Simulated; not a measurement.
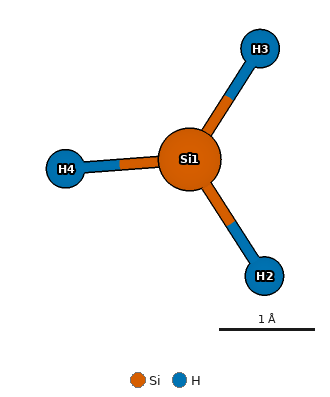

*The structure as given in the input (ball-and-stick view, seen on its broad side; atoms are numbered from 1 in the order of the input).*

Bond lengths as drawn: H–Si 1.49 Å.

**Run report: SiH3, geometry relaxation**

SiH3, multiplicity 2, computed with PBE0/def2-SVP, UKS.

Figures and captions count atoms from 1; the log counts them from 0 in places.

Input file
```yaml
crystal:
  periodic: [false, false, false]
  atoms:
    - {symbol: Si, position_ang: [-0.861200, 0.582500, -0.311200]}
    - {symbol: H, position_ang: [-2.012700, -0.351800, -0.455300]}
    - {symbol: H, position_ang: [-0.567600, 1.154700, -1.655100]}
    - {symbol: H, position_ang: [-1.276600, 1.696100, 0.586300]}
basis:
  gaussian:
    orbitals: def2-SVP
magnetization:
  spin_polarized: true
  initial_magnetization: 1
hamiltonian:
  xc: pbe0
relax: {}
```

Run on 1 thread of Arm Neoverse V1, 112 GiB of memory available, shared host.

Launch command:
```bash
dft run job.yaml --threads 1 --pin off --max-ram 3480MiB --events-out events.jsonl --progress --plain --runs-dir runs
```

Output
```
The last accepted step is kept in runs//last_step.txt (removed where the run ends without a failure and the disk answers)
Functional definition: PBE0
  name "PBE0"
  parameter a = 0.25
  parameter kappa = 0.804
  parameter beta = 0.06672455060314922
  exchange = (1 - a)*pbe_x(kappa = kappa, mu = beta*pi^2/3) + a*exact_x
  correlation = pbe_c(beta = beta)
338 factors; integrals over basis functions are off by at most 1.3e-4 eV
mean field evaluation 1: about -7918.4164 eV, gradient 5.3e0 eV
mean field evaluation 2: about -7918.6430 eV, gradient 1.8e0 eV
mean field evaluation 4: about -7918.6736 eV, gradient 6.9e-2 eV
mean field evaluation 8: about -7918.6735 eV, gradient 9.3e-4 eV
mean field -7918.67348650 eV, -291.0058831590 hartree, gradient 2.1e-5 eV, S^2 0.752096; 0 other end points of the search recorded, 0 dependent functions left out
the calculation of the forces begins
reference -7918.67350592 eV, -291.0058838728 hartree; 9, 8 occupied and 24, 25 virtual orbitals, 338 factors
relax step   1: F+E_penalty+E_count = -7918.67348650 eV  Δ(F+E_penalty+E_count) = +0.000e0 eV  max|allowed force component| = 3.004e-1 eV/Å  Δτ_max = 0.0000 Å  (20 SCF iters, accepted)
these checks for a lower state are left out or cut short: starts, cluster_reference, orbital_swaps, neighbouring_geometries, increment
338 factors; integrals over basis functions are off by at most 1.3e-4 eV
mean field evaluation 16: about -7918.6956 eV, gradient 1.4e-5 eV
mean field -7918.69556168 eV, -291.0066944071 hartree, gradient 1.4e-5 eV, S^2 0.752543; 0 other end points of the search recorded, 0 dependent functions left out
the calculation of the forces begins
reference -7918.69558094 eV, -291.0066951148 hartree; 9, 8 occupied and 24, 25 virtual orbitals, 338 factors
relax step   2: F+E_penalty+E_count = -7918.69556168 eV  Δ(F+E_penalty+E_count) = -2.208e-2 eV  max|allowed force component| = 1.035e-1 eV/Å  Δτ_max = 0.0741 Å  (22 SCF iters, accepted)
these checks for a lower state are left out or cut short: starts, cluster_reference, orbital_swaps, neighbouring_geometries, increment
338 factors; integrals over basis functions are off by at most 1.3e-4 eV
mean field -7918.69769843 eV, -291.0067729311 hartree, gradient 9.6e-6 eV, S^2 0.752432; 0 other end points of the search recorded, 0 dependent functions left out
the calculation of the forces begins
reference -7918.69771771 eV, -291.0067736399 hartree; 9, 8 occupied and 24, 25 virtual orbitals, 338 factors
relax step   3: F+E_penalty+E_count = -7918.69769843 eV  Δ(F+E_penalty+E_count) = -2.137e-3 eV  max|allowed force component| = 1.987e-2 eV/Å  Δτ_max = 0.0142 Å  (22 SCF iters, accepted)
these checks for a lower state are left out or cut short: starts, cluster_reference, orbital_swaps, neighbouring_geometries, increment
338 factors; integrals over basis functions are off by at most 1.3e-4 eV
mean field -7918.69773584 eV, -291.0067743059 hartree, gradient 1.8e-5 eV, S^2 0.752432; 0 other end points of the search recorded, 0 dependent functions left out
the calculation of the forces begins
reference -7918.69775512 eV, -291.0067750146 hartree; 9, 8 occupied and 24, 25 virtual orbitals, 338 factors
relax step   4: F+E_penalty+E_count = -7918.69773584 eV  Δ(F+E_penalty+E_count) = -3.741e-5 eV  max|allowed force component| = 4.393e-3 eV/Å  Δτ_max = 0.0010 Å  (16 SCF iters, accepted)
338 factors; integrals over basis functions are off by at most 1.3e-4 eV
mean field evaluation 32: about -7918.6980 eV, gradient 5.8e-2 eV
```

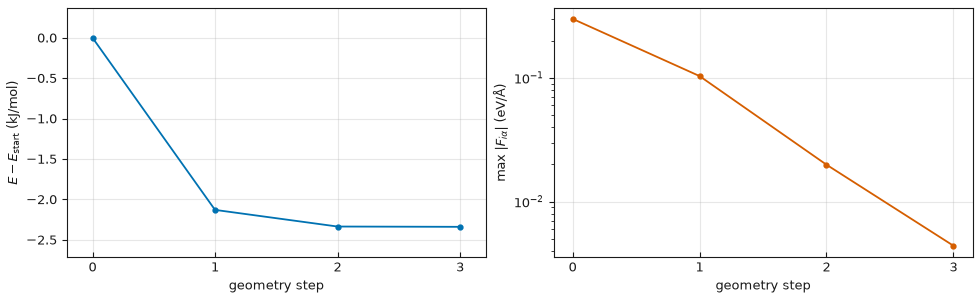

*Progress of the relaxation, step by step (the first geometry is step 0 here and step 1 in the log).*

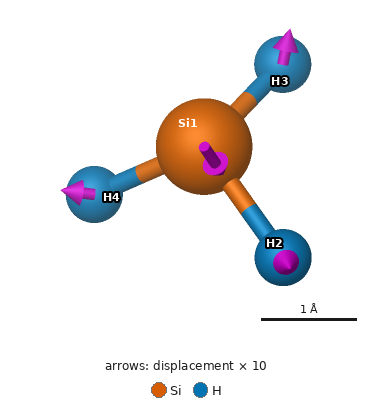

*The starting structure with the displacements as pink arrows, magnified 10 times (ball-and-stick view, seen at a tilt). The two geometries are laid on each other by the best rigid fit.*

The energy falls by 2.34 kJ/mol in 3 geometry steps. The largest force component goes from 0.3 to 0.0044 eV/Å. Si1 moves most after the best rigid fit: 0.060 Å. By element the largest moves are Si 0.060 Å, H 0.039 Å. Among the contacts that change: Si1–H2 1.490 → 1.494 Å. Among the angles that change: H2–Si1–H3 107.8° → 111.3°. (Atoms are counted from 1 in the order of the input.)

```
mean field -7918.69773584 eV, -291.0067743059 hartree, gradient 1.8e-5 eV, S^2 0.752432; 1 other end points of the search recorded, 0 dependent functions left out
the calculation of the forces begins
reference -7918.69775512 eV, -291.0067750146 hartree; 9, 8 occupied and 24, 25 virtual orbitals, 338 factors
Total energy: -7918.69775512 eV, -291.0067750146 hartree
Atom 0 at    -0.909119     0.610020    -0.334471 Å, force    -0.004393     0.002389    -0.002314 eV/Å
Atom 1 at    -2.014515    -0.389084    -0.444687 Å, force     0.003282     0.002038     0.000572 eV/Å
Atom 2 at    -0.533724     1.154523    -1.674191 Å, force    -0.000274    -0.001671     0.003533 eV/Å
Atom 3 at    -1.260742     1.706041     0.618049 Å, force     0.001384    -0.002755    -0.001791 eV/Å
Dipole moment:     0.005448    -0.003227     0.002512 e Å
```

Trajectory as extended XYZ (Å, eV, eV/Å), 4 frames, from step=1 to step=4
```
4
Properties=species:S:1:pos:R:3:forces:R:3 step=1 energy=-7918.67349
Si   -0.8612    0.5825   -0.3112   -0.3004   0.1658  -0.1550
H    -2.0127   -0.3518   -0.4553   -0.0013  -0.2221   0.0633
H    -0.5676    1.1547   -1.6551    0.2044  -0.0083  -0.1074
H    -1.2766    1.6961    0.5863    0.0973   0.0646   0.1991
4
Properties=species:S:1:pos:R:3:forces:R:3 step=2 energy=-7918.69556
Si   -0.9204    0.6165   -0.3399    0.0202  -0.0126   0.0085
H    -2.0168   -0.4009   -0.4419    0.0556   0.1035  -0.0100
H    -0.5239    1.1554   -1.6816   -0.0683  -0.0255   0.0930
H    -1.2570    1.7104    0.6281   -0.0075  -0.0655  -0.0915
4
Properties=species:S:1:pos:R:3:forces:R:3 step=3 energy=-7918.69770
Si   -0.9091    0.6100   -0.3344   -0.0145   0.0076  -0.0081
H    -2.0151   -0.3900   -0.4446    0.0161   0.0151   0.0015
H    -0.5332    1.1548   -1.6750   -0.0060  -0.0079   0.0199
H    -1.2607    1.7067    0.6188    0.0044  -0.0148  -0.0132
4
Properties=species:S:1:pos:R:3:forces:R:3 step=4 energy=-7918.69774
Si   -0.9091    0.6100   -0.3345   -0.0044   0.0024  -0.0023
H    -2.0145   -0.3891   -0.4447    0.0033   0.0020   0.0006
H    -0.5337    1.1545   -1.6742   -0.0003  -0.0017   0.0035
H    -1.2607    1.7060    0.6180    0.0014  -0.0028  -0.0018
```

Key numbers

| quantity | value |
| --- | --- |
| outcome | converged |
| total energy | −291.006775 hartree |
| basis functions | 33 |
| largest force | 0.006 eV/Å |
| ⟨S²⟩ | 0.752 |
| SCF solution under orbital rotations | stable |
| dipole moment | 0.03 D |
| wall time | 3.3 s |
| peak memory | 0.09 GiB |
